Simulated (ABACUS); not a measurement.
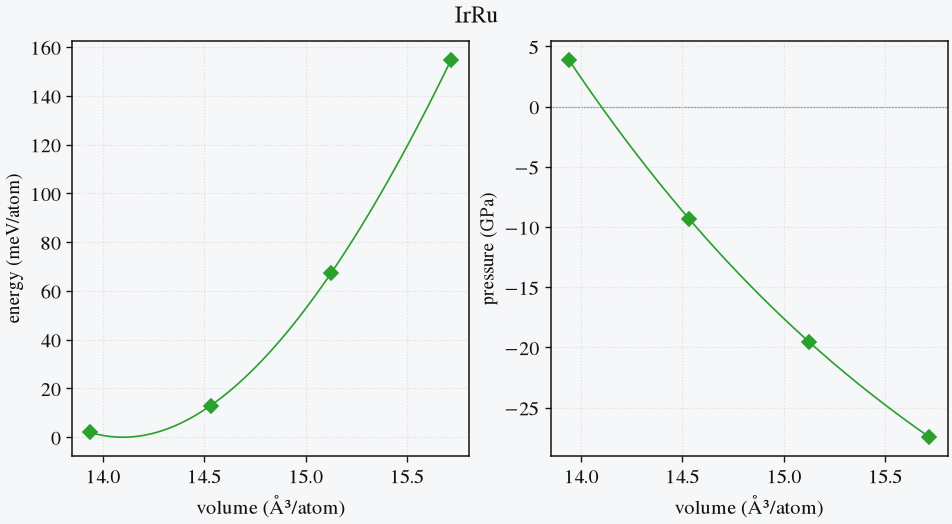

Energy and pressure against volume for IrRu, space group P4/mmm (No. 123) (cell built by us, not taken from a database).

A third-order Birch–Murnaghan fit gives V0 = 14.10 Å³/atom, B0 = 332 GPa and B′ = 5.1. The energy rises from 2 meV/atom at volume 13.94 Å³/atom to 155 meV/atom at 15.72 Å³/atom. The pressure falls from 3.90 GPa at volume 13.94 Å³/atom to −27.45 GPa at 15.72 Å³/atom, and changes sign near 14.11 Å³/atom.

Method: DFT in plane waves or numerical atomic orbitals with pseudopotentials, no spin polarisation; energies at scaled volumes of the given cell, shape and fractions fixed, counted from the fit's minimum, third-order Birch-Murnaghan fit (ABACUS 3.10.1). Level: PBE.

- k mesh: 7×7×5
- occupations: Fermi–Dirac
- smearing width: 0.05 eV
- potentials: SG15 ONCV 1.2 PBE
- wave cutoff: 1143 eV
- density cutoff: 4572 eV
- program settings: basis pw

Starting cell:
```
Ru Ir
1.0
     2.75769    0.00000    0.00000
     0.00000    2.75769    0.00000
     0.00000    0.00000    3.89974
Ru Ir
1 1
Direct
  0.00000 0.00000 0.00000
  0.50000 0.50000 0.50000
```

Note: shape and atomic fractions are frozen while scaling, which makes layered, chain and framework solids too stiff.

Timing: 5 timed runs behind this (PBE equation of state; inputs of 2 atoms) took 3.2 to 15 s of wall time each (median 3.3 s), on 4 MPI ranks of Intel Xeon 6975P-C (Granite Rapids). Launch command: `OMP_NUM_THREADS=1 mpirun -np 4 abacus > log`. The hosts were shared, so the times are rough.
